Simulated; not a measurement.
## 5-layer 1T-SbTeI (AA) in a perpendicular field

What dipole does a perpendicular field induce in the 5-layer 1T-SbTeI (AA)? A positive field points along +c.

Program: an electronic-structure code. Level of theory: plane-wave DFT, PBE-D3(BJ), built-in PAW. Results are calculated unless marked as measured.

## Step 1: Set-up

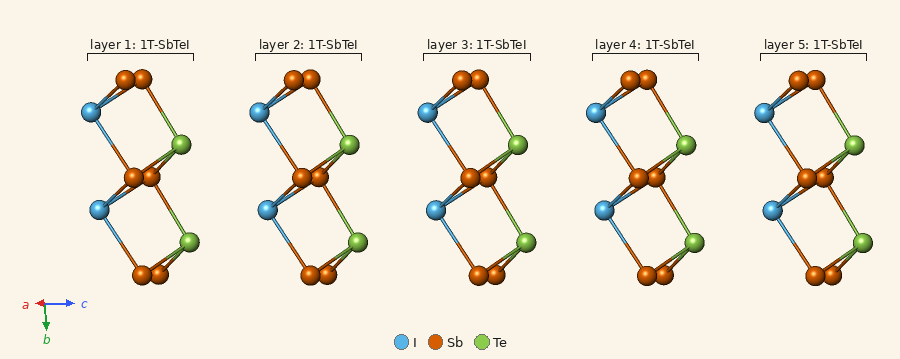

Start, viewed from the side, with the c axis across the page; iodine blue, antimony orange, tellurium green. 1×2×1 cells are drawn. Some periodic images of atoms are drawn too.

The cell holds 15 atoms: 5 I, 5 Sb and 5 Te. Cell: a = 4.277 Å, b = 4.277 Å, c = 88.637 Å, α = 90.0°, β = 90.0°, γ = 120.0°. Regions: layer 1: 1T-SbTeI, 3 atoms (1 I, 1 Sb and 1 Te); layer 2: 1T-SbTeI, 3 atoms (1 I, 1 Sb and 1 Te); layer 3: 1T-SbTeI, 3 atoms (1 I, 1 Sb and 1 Te); layer 4: 1T-SbTeI, 3 atoms (1 I, 1 Sb and 1 Te); layer 5: 1T-SbTeI, 3 atoms (1 I, 1 Sb and 1 Te). Vacuum lies along c.

Structure file:

```cif
data_structure
_symmetry_space_group_name_H-M 'P 1'
_symmetry_Int_Tables_number 1
_cell_length_a 4.2772
_cell_length_b 4.2772
_cell_length_c 88.6372
_cell_angle_alpha 90.000
_cell_angle_beta 90.000
_cell_angle_gamma 120.000
_cell_volume 1404.35
loop_
_atom_site_label
_atom_site_type_symbol
_atom_site_fract_x
_atom_site_fract_y
_atom_site_fract_z
_atom_site_occupancy
I1 I 0.66667 0.33333 0.33733 1
Sb2 Sb 0.00000 0.00000 0.35574 1
Te3 Te 0.33333 0.66667 0.37261 1
I4 I 0.66667 0.33333 0.40984 1
Sb5 Sb 0.00000 0.00000 0.42826 1
Te6 Te 0.33333 0.66667 0.44513 1
I7 I 0.66667 0.33333 0.48236 1
Sb8 Sb 0.00000 0.00000 0.50077 1
Te9 Te 0.33333 0.66667 0.51764 1
I10 I 0.66667 0.33333 0.55487 1
Sb11 Sb 0.00000 0.00000 0.57329 1
Te12 Te 0.33333 0.66667 0.59016 1
I13 I 0.66667 0.33333 0.62739 1
Sb14 Sb 0.00000 0.00000 0.64580 1
Te15 Te 0.33333 0.66667 0.66267 1
```

## Step 2: Relaxing the slab

The starting cell is a guess, so the in-plane lattice and the atoms are relaxed first, with the slab cut off from its images along the normal.

File input.yaml:

```yaml
crystal:
  lattice:
    - [4.27725, 0.0, 0.0]
    - [-2.138625, 3.7042071583, 0.0]
    - [0.0, 0.0, 88.6371527764]
  atoms:
    - { symbol: I, position: [0.6666666667, 0.3333333333, 0.33733033] }
    - { symbol: Sb, position: [0.0, 0.0, 0.3557437685] }
    - { symbol: Te, position: [0.3333333333, 0.6666666667, 0.3726138478] }
    - { symbol: I, position: [0.6666666667, 0.3333333333, 0.4098442856] }
    - { symbol: Sb, position: [0.0, 0.0, 0.428257724] }
    - { symbol: Te, position: [0.3333333333, 0.6666666667, 0.4451278034] }
    - { symbol: I, position: [0.6666666667, 0.3333333333, 0.4823582411] }
    - { symbol: Sb, position: [0.0, 0.0, 0.5007716796] }
    - { symbol: Te, position: [0.3333333333, 0.6666666667, 0.5176417589] }
    - { symbol: I, position: [0.6666666667, 0.3333333333, 0.5548721966] }
    - { symbol: Sb, position: [0.0, 0.0, 0.5732856351] }
    - { symbol: Te, position: [0.3333333333, 0.6666666667, 0.5901557144] }
    - { symbol: I, position: [0.6666666667, 0.3333333333, 0.6273861522] }
    - { symbol: Sb, position: [0.0, 0.0, 0.6457995907] }
    - { symbol: Te, position: [0.3333333333, 0.6666666667, 0.66266967] }
  periodic: [true, true, false]
kpoints:
  mp_grid: { grid: [12, 12, 1] }
hamiltonian:
  xc: pbe
  dispersion: d3bj
scf:
  occupations: { method: fermi_dirac, width: 0.05 }
  convergence: { dr2_threshold: 1.0e-09 }
relax:
  f_tol: 0.004
  max_steps: 90
  cell: {}
output:
  write_potential: true
  write_density: true
  volumetric_format: npy
```

Launch:

```console
> dft run input.yaml --threads 4 --pin off --max-ram 12288MiB --backend cpu --events-out ev --progress --plain --runs-dir out
```

Numbers of over 12 decimals in the logs are rounded to 6 here.

The program printed:

```text
Warning: relax.cell: scf.convergence.dr2_threshold = 1e-9 eV is looser than the 9.94481004117e-11 eV advised for a relaxation that steers and ends on the stress (1e-10 eV for each atom of the cell: 15, times the square of relax.cell.stress_2d_tol = 0.05 N/m over 38.8 Å (the atoms' height at the walk's start and 5 Å past either face), 1.287e-2 GPa, over a crystal's default 0.05). What an SCF threshold leaves in a stress goes as its square root, and in the free energy as the threshold itself, and one threshold admits the most on a small cell: [figures from the program's tests cut] Set scf.convergence.dr2_threshold to 9.94481004117e-11 eV or tighter. [rest of the remark cut]
Engine: dft, aarch64-unknown-linux-gnu
Pseudopotentials: kind: paw
Pseudopotential: I, paw, valence charge 17, recommended cutoff 420 eV (normal), I.paw
Pseudopotential: Sb, paw, valence charge 15, recommended cutoff 420 eV (normal), Sb.paw
Pseudopotential: Te, paw, valence charge 16, recommended cutoff 420 eV (normal), Te.paw
Functional definition: PBE
  parameter kappa = 0.804
  parameter beta = 0.066725
  exchange = pbe_x(kappa = kappa, mu = beta*pi^2/3)
  correlation = pbe_c(beta = beta)
Crystal: 15 atoms, lattice volume = 1404.351 Å³
Basis set: ecut = 420 eV, 27351 PW (Γ), exchange–correlation on 60×60×1200 points (8 copies of the dense FFT grid, shifted against one another)
Bands: 144, of which v1, the nominal top of the filled ones, is band 120 counted from 1 (119 counted from 0)
Symmetry: 6 space group operations
Space group: P3m1 (ITA 156), of the structure as read, at distance tolerance 1.1e-4 Å
k-points: 19 of 144 (time reversal used)
Non-local potential: I, projectors of the file, l = 0: 2, l = 1: 2, l = 2: 2, l = 3: 2
Non-local potential: Sb, projectors of the file, l = 0: 2, l = 1: 2, l = 2: 2, l = 3: 2
Non-local potential: Te, projectors of the file, l = 0: 2, l = 1: 2, l = 2: 2, l = 3: 2
PAW form: soft (Blöchl's): semilocal exchange-correlation on the pseudo side does not see the compensation charge
PAW one-centre angular grid: I, 590 points (default); XC on 64 Gauss nodes
PAW one-centre angular grid: Sb, 590 points (default); XC on 64 Gauss nodes
PAW one-centre angular grid: Te, 590 points (default); XC on 64 Gauss nodes
Initial density: superposition of atomic densities (neutral atoms: chi_scale 0, normalization atom), corrected by the library's trained network
Initial wavefunctions: pseudopotential atomic-orbital guess
Functional: x = pbe(κ = 0.804, μ = 0.219515), c = pbe(β = 0.066725)
SCF iter   1: F=—  HF=-104893.437508 eV  |F-HF|=—  |Δ(HF+E_count)|=         —  Δρ=1.47e-3  dr2=6.01e0  ethr=1.77e-3  ⟨swp⟩=15.0  Hψ=16584  notcnv=0  defer=112
preconditioner: auto → LDOS  [metal: Δε(μ)=0.077 eV  Ē_g=9.076 eV  σ=0.050 eV  W_gap=0.36  n_scr=242 (ndim 8)  ℏωp=9.4 eV  f_vac=0.637  D(μ)=3.26/eV (n_scr^D=18)  β→1.0]
SCF iter   2: F=—  HF=-104893.516233 eV  |F-HF|=—  |Δ(HF+E_count)|=   7.87e-2  Δρ=2.89e-3  dr2=1.32e0  ethr=1.77e-3  ⟨swp⟩=3.6  Hψ=3774  notcnv=0  defer=253
SCF iter   3: F=—  HF=-104893.381801 eV  |F-HF|=—  |Δ(HF+E_count)|=   1.34e-1  Δρ=1.40e-3  dr2=2.78e-1  ethr=5.52e-4  ⟨swp⟩=3.5  Hψ=3735  notcnv=0  defer=261
SCF iter   4: F=—  HF=-104893.377651 eV  |F-HF|=—  |Δ(HF+E_count)|=   4.15e-3  Δρ=1.29e-3  dr2=5.98e-1  ethr=1.16e-4  ⟨swp⟩=3.8  Hψ=4023  notcnv=0  defer=261
SCF iter   5: F=—  HF=-104893.342041 eV  |F-HF|=—  |Δ(HF+E_count)|=   3.56e-2  Δρ=3.82e-4  dr2=1.06e-1  ethr=1.16e-4  ⟨swp⟩=3.1  Hψ=3758  notcnv=0  defer=302
SCF iter   6: F=—  HF=-104893.338762 eV  |F-HF|=—  |Δ(HF+E_count)|=   3.28e-3  Δρ=3.57e-4  dr2=5.62e-2  ethr=4.43e-5  ⟨swp⟩=2.6  Hψ=3362  notcnv=0  defer=302
SCF iter   7: F=—  HF=-104893.335329 eV  |F-HF|=—  |Δ(HF+E_count)|=   3.43e-3  Δρ=2.75e-4  dr2=2.50e-2  ethr=2.34e-5  ⟨swp⟩=2.7  Hψ=3159  notcnv=0  defer=302
SCF iter   8: F=—  HF=-104893.332958 eV  |F-HF|=—  |Δ(HF+E_count)|=   2.37e-3  Δρ=1.97e-4  dr2=5.66e-3  ethr=1.04e-5  ⟨swp⟩=2.3  Hψ=3878  notcnv=0  defer=297
SCF iter   9: F=—  HF=-104893.332524 eV  |F-HF|=—  |Δ(HF+E_count)|=   4.34e-4  Δρ=1.10e-4  dr2=5.50e-4  ethr=2.36e-6  ⟨swp⟩=2.8  Hψ=3633  notcnv=0  defer=297
SCF iter  10: F=—  HF=-104893.332638 eV  |F-HF|=—  |Δ(HF+E_count)|=   1.14e-4  Δρ=6.75e-5  dr2=6.13e-4  ethr=2.29e-7  ⟨swp⟩=3.0  Hψ=3738  notcnv=0  defer=297
SCF iter  11: F=—  HF=-104893.332630 eV  |F-HF|=—  |Δ(HF+E_count)|=   8.18e-6  Δρ=3.32e-5  dr2=1.32e-4  ethr=2.29e-7  ⟨swp⟩=2.4  Hψ=3055  notcnv=0  defer=298
SCF iter  12: F=—  HF=-104893.332614 eV  |F-HF|=—  |Δ(HF+E_count)|=   1.56e-5  Δρ=9.64e-6  dr2=8.40e-6  ethr=5.52e-8  ⟨swp⟩=2.9  Hψ=3481  notcnv=0  defer=298
SCF iter  13: F=—  HF=-104893.332108 eV  |F-HF|=—  |Δ(HF+E_count)|=   5.07e-4  Δρ=4.25e-6  dr2=7.53e-7  ethr=3.50e-9  ⟨swp⟩=2.6  Hψ=3596  notcnv=0  defer=299
SCF iter  14: F=—  HF=-104893.332108 eV  |F-HF|=—  |Δ(HF+E_count)|=   2.37e-7  Δρ=1.64e-6  dr2=1.84e-7  ethr=3.14e-10  ⟨swp⟩=3.1  Hψ=3816  notcnv=0  defer=299
SCF iter  15: F=—  HF=-104893.332108 eV  |F-HF|=—  |Δ(HF+E_count)|=   3.53e-8  Δρ=7.05e-7  dr2=8.79e-8  ethr=7.65e-11  ⟨swp⟩=2.7  Hψ=3596  notcnv=0  defer=299
SCF iter  16: F=—  HF=-104893.332108 eV  |F-HF|=—  |Δ(HF+E_count)|=   8.73e-9  Δρ=3.23e-7  dr2=2.72e-8  ethr=3.66e-11  ⟨swp⟩=2.3  Hψ=2979  notcnv=0  defer=299
SCF iter  17: F=—  HF=-104893.332108 eV  |F-HF|=—  |Δ(HF+E_count)|=   5.14e-9  Δρ=2.37e-7  dr2=7.72e-9  ethr=1.13e-11  ⟨swp⟩=2.5  Hψ=3201  notcnv=0  defer=299
SCF iter  18: F=—  HF=-104893.332108 eV  |F-HF|=—  |Δ(HF+E_count)|=   6.48e-9  Δρ=1.31e-7  dr2=2.66e-9  ethr=3.22e-12  ⟨swp⟩=2.8  Hψ=3425  notcnv=0  defer=299
SCF iter  19: F=-104893.332108 eV  HF=-104893.332108 eV  |F-HF|=4.67e-9  |Δ(HF+E_count)|=  5.82e-11  Δρ=7.63e-8  dr2=5.65e-10  ethr=1.00e-12  ⟨swp⟩=10.1  Hψ=15735  notcnv=0
SCF 1 converged in 19 iterations: F = -104893.332108 eV  dr2 = 5.65e-10
  greatest PAW one-centre occupation: 0.999 electrons in one spin orbital (limit 2), on the I atom at site 6 (counted from 0), in its partial waves of l = 2
relax step   1: F+E_penalty+E_count = -104893.33210790 eV  Δ(F+E_penalty+E_count) = +0.000e0 eV  max|allowed force component| = 2.023e0 eV/Å  Δτ_max = 0.0000 Å  P = +19.130 N/m  Ω = 1404.351 Å³  fix = [c, alpha, beta]  reactions: c +0.000 N/m  (19 SCF iters, accepted)
Crystal: 15 atoms, lattice volume = 1435.166 Å³
Basis set: ecut = 420 eV, 28119 PW (Γ), exchange–correlation on 60×60×1200 points (8 copies of the dense FFT grid, shifted against one another)
Initial density: handed on by an earlier stage of this run
Initial wavefunctions: those handed on with the density
[...]
relax step   7: F+E_penalty+E_count = -104895.84882979 eV  Δ(F+E_penalty+E_count) = -3.761e-3 eV  max|allowed force component| = 7.244e-3 eV/Å  Δτ_max = 0.1181 Å  P = +0.021 N/m  Ω = 1382.687 Å³  energy of the carried Pulay correction = +1.304e-3 eV  fix = [c, alpha, beta]  reactions: c +0.000 N/m  (15 SCF iters, accepted)
[...]
relax step   8: F+E_penalty+E_count = -104895.84891412 eV  Δ(F+E_penalty+E_count) = -8.433e-5 eV  max|allowed force component| = 2.104e-3 eV/Å  Δτ_max = 0.0162 Å  P = -0.002 N/m  Ω = 1382.799 Å³  energy of the carried Pulay correction = +1.298e-3 eV  fix = [c, alpha, beta]  reactions: c -0.000 N/m  (12 SCF iters, accepted)
Initial wavefunctions: pseudopotential atomic-orbital guess (no wavefunctions were taken with the density)
iter 1 solved again at ethr=1.75e-6 eV; its pass at ethr=3.10e-3 eV (dr2=4.19e-3 eV) is discarded
SCF iter   1: F=—  HF=-104895.848200 eV  |F-HF|=—  |Δ(HF+E_count)|=         —  Δρ=8.61e-6  dr2=2.00e-7  ethr=1.75e-6  ⟨swp⟩=6.2  Hψ=26615  notcnv=0
eigensolver tolerance schedule: the retry pair's looser diagonalisation over-reported the residual by 20951.99 of it (diagonalisation noise at an unbounded share of the residual, at the tolerance the schedule requests for it); recorded, not acted on — ethr = c·dr2/N_el stays at c = 1.0e-1
preconditioner: auto → LDOS  [metal: Δε(μ)=0.106 eV  Ē_g=8.571 eV  σ=0.050 eV  W_gap=0.44  n_scr=242 (ndim 8)  ℏωp=9.5 eV  f_vac=0.612  D(μ)=0.75/eV (n_scr^D=8)  β→1.0]
SCF iter   2: F=—  HF=-104895.847694 eV  |F-HF|=—  |Δ(HF+E_count)|=   5.06e-4  Δρ=3.91e-6  dr2=4.97e-7  ethr=8.34e-11  ⟨swp⟩=5.7  Hψ=9125  notcnv=0
SCF iter   3: F=—  HF=-104895.847694 eV  |F-HF|=—  |Δ(HF+E_count)|=   4.94e-8  Δρ=3.22e-6  dr2=2.29e-6  ethr=8.34e-11  ⟨swp⟩=2.9  Hψ=5078  notcnv=0  recentre
SCF iter   4: F=—  HF=-104895.847694 eV  |F-HF|=—  |Δ(HF+E_count)|=   1.22e-7  Δρ=1.75e-6  dr2=4.30e-7  ethr=8.34e-11  ⟨swp⟩=3.0  Hψ=5182  notcnv=0
SCF iter   5: F=—  HF=-104895.847694 eV  |F-HF|=—  |Δ(HF+E_count)|=   2.71e-8  Δρ=9.80e-7  dr2=9.28e-8  ethr=8.34e-11  ⟨swp⟩=2.1  Hψ=3446  notcnv=0
SCF iter   6: F=—  HF=-104895.847694 eV  |F-HF|=—  |Δ(HF+E_count)|=   6.34e-9  Δρ=4.95e-7  dr2=3.10e-8  ethr=3.87e-11  ⟨swp⟩=2.0  Hψ=3499  notcnv=0
SCF iter   7: F=—  HF=-104895.847694 eV  |F-HF|=—  |Δ(HF+E_count)|=  7.86e-10  Δρ=2.32e-7  dr2=5.05e-9  ethr=1.29e-11  ⟨swp⟩=2.4  Hψ=3851  notcnv=0  defer=1
SCF iter   8: F=-104895.847694 eV  HF=-104895.847694 eV  |F-HF|=1.37e-9  |Δ(HF+E_count)|=  6.69e-10  Δρ=1.10e-7  dr2=6.67e-10  ethr=1.00e-12  ⟨swp⟩=17.9  Hψ=20527  notcnv=0
SCF 9 converged in 8 iterations: F = -104895.847694 eV  dr2 = 6.67e-10
relax step   9: F+E_penalty+E_count = -104895.84769358 eV  Δ(F+E_penalty+E_count) = +1.221e-3 eV  max|allowed force component| = 2.127e-3 eV/Å  Δτ_max = 0.0000 Å  P = -0.006 N/m  Ω = 1382.799 Å³  fix = [c, alpha, beta]  reactions: c -0.000 N/m  stress off target by 6.23e-3 N/m on what of the cell is left free  SCF on the basis re-selected at this cell (its energy is not comparable with the rows above)  (8 SCF iters)
basis re-selected at this cell: Δ(F+E_penalty+E_count) = +1.221e-3 eV, ΔP = -0.005 N/m vs the last step (what re-selecting the basis moved, of the pressure what is left beyond the Pulay correction that the steps carried, after the strain that the cell walked since its last selection, with what the two solves' SCF thresholds leave and, on support functions, any second-order correction that the steps lacked; it is no m [...]
WARN: The output density's exchange-correlation potential varies sharply where the density is thin. Do not read a vacuum level from v_tot or v_xc, or from such a field of the output density. On a cell that repeats whose density bears no net charge and no dipole along the vacuum's axis use v_es (v_loc + v_h of the components); under efield.dipole_correction with no amplitude use v_es + v_field, which holds any externa [...]
SCF converged after 8 iterations
Free energy (F): -104895.847694 eV
Harris-Foulkes:  -104895.847694 eV  (|F-HF|=1.37e-9)
Internal energy: -104895.840623 eV  (E = F + TS)
E sigma→0 (E₀):  -104895.844158 eV
Entropy (-TS):   -0.007070 eV (-0.471 meV/atom)
Fermi energy:    -4.547488 eV
--- Per-component energies (eV) ---
  E_band       = -7222.074265
  E_kinetic    = 2874.949686
  E_local      = -3666787.012388  (includes V_loc(G=0)·N_el)
  E_nonlocal   = -203.640976
  E_hartree    = 1832482.641521
  E_xc         = -1952.495106
  E_vxc        = -1641.855620  (∫ρ·V_xc dr)
  E_paw        = -70255.728053  (= ΣΔE_a)
  E_vpaw       = -6429.816127  (= ΣTr[D̂ρ^β])
  E_aug_tail   = -0.000862  (compensation charges beyond the density's cutoff)
  E_ewald      = 1798951.012668
  E_disp       = -5.567113  (pairwise vdW)
  E_smearing   = -0.007070  (= −TS)
  E_closure    = -0.000000  (closes the sum)
  Σ components = -104895.847694   (vs F -104895.847694, Δ=0.00e0)
--- Forces (eV/Å), atoms counted from 1 ---
  atom   1  I      0.00000000    -0.00000000     0.00056870
  atom   2  Sb    -0.00000000    -0.00000000    -0.00073406
  atom   3  Te    -0.00000000     0.00000000    -0.00014812
  atom   4  I      0.00000000    -0.00000000     0.00084259
  atom   5  Sb    -0.00000000    -0.00000000    -0.00178274
  atom   6  Te     0.00000000     0.00000000     0.00102607
  atom   7  I      0.00000000    -0.00000000     0.00061394
  atom   8  Sb     0.00000000    -0.00000000    -0.00212698
  atom   9  Te    -0.00000000     0.00000000     0.00147095
  atom  10  I      0.00000000    -0.00000000     0.00088872
  atom  11  Sb    -0.00000000    -0.00000000    -0.00168648
  atom  12  Te     0.00000000     0.00000000     0.00076584
  atom  13  I      0.00000000    -0.00000000     0.00131917
  atom  14  Sb    -0.00000000    -0.00000000    -0.00106239
  atom  15  Te     0.00000000     0.00000000     0.00004262
  max |Σ_I F_I| component: 2.20e-6 eV/Å
--- 2D stress c σ (N/m, compression-positive) ---
       -0.006234       0.000000       0.000000
        0.000000      -0.006234      -0.000000
        0.000000      -0.000000      -0.000000
  P = ½ c Tr σ = -0.0062 N/m
--- Band table (eV; the first three rows and the last of 19) ---
  k-point 0: bands = [... 116 lower, -5.4955, -5.4955, -5.2361, -4.8020, -4.5642, -4.1979, -4.1579, -4.1579, ... 20 higher]
  k-point 1: bands = [... 116 lower, -5.4744, -5.3220, -5.0171, -4.6585, -4.4583, -4.1513, -4.0443, -3.9625, ... 20 higher]
  k-point 2: bands = [... 116 lower, -5.4982, -5.4128, -5.0938, -4.7062, -4.3676, -3.9136, -3.7826, -3.5862, ... 20 higher]
  k-point 18: bands = [... 116 lower, -6.0937, -6.0517, -5.7297, -5.2433, -3.8239, -3.2648, -3.2449, -2.8789, ... 20 higher]
  the weakly bound empty levels are not read free of the cell's end (no_gap_told)
--- Relaxed structure (8 steps of the walk, 8 accepted, 1 SCFs on fresh bases) ---
  F+E_penalty+E_count = -104895.84769358 eV   max|allowed force component| = 2.127e-3 eV/Å   (the final SCF, on the basis selected at the relaxed cell)
  cell:  # Å, volume = 1382.7995 Å³
    - [4.244303, 0.0, 0]
    - [-2.122152, 3.675674, 0]
    - [0, 0, 88.6371527764]
  atoms:
    - { symbol: I, position: [0.666667, 0.333333, 0.325023] }
    - { symbol: Sb, position: [0, 0, 0.348116] }
    - { symbol: Te, position: [0.333333, 0.666667, 0.367259] }
    - { symbol: I, position: [0.666667, 0.333333, 0.401788] }
    - { symbol: Sb, position: [0, 0, 0.424965] }
    - { symbol: Te, position: [0.333333, 0.666667, 0.444039] }
    - { symbol: I, position: [0.666667, 0.333333, 0.478448] }
    - { symbol: Sb, position: [0, 0, 0.501633] }
    - { symbol: Te, position: [0.333333, 0.666667, 0.520695] }
    - { symbol: I, position: [0.666667, 0.333333, 0.555115] }
    - { symbol: Sb, position: [0, 0, 0.578289] }
    - { symbol: Te, position: [0.333333, 0.666667, 0.597354] }
    - { symbol: I, position: [0.666667, 0.333333, 0.631943] }
    - { symbol: Sb, position: [0, 0, 0.655071] }
    - { symbol: Te, position: [0.333333, 0.666667, 0.674120] }
```

The job ended after 32 min (4 threads of Arm Neoverse V2, shared host; peak memory 5.6 GiB; 2.1 h of CPU time).

(Part 1 of 3 ends here.)

[Logs are printed without paths, hosts, clocks, repeated set-up lines and the standing remarks that a program may print on its own settings, such as how far it seeks lower states.]

[Hosts, paths, dates, database ids (printed as entryN), source tags and the programs' standing remarks are cut or masked in the printed files.]

[Maps of the electrostatic potential energy from the program leave out the sawtooth potential of an applied field or a dipole correction, so their vacuum need not be flat; planar profiles and work functions include it.]
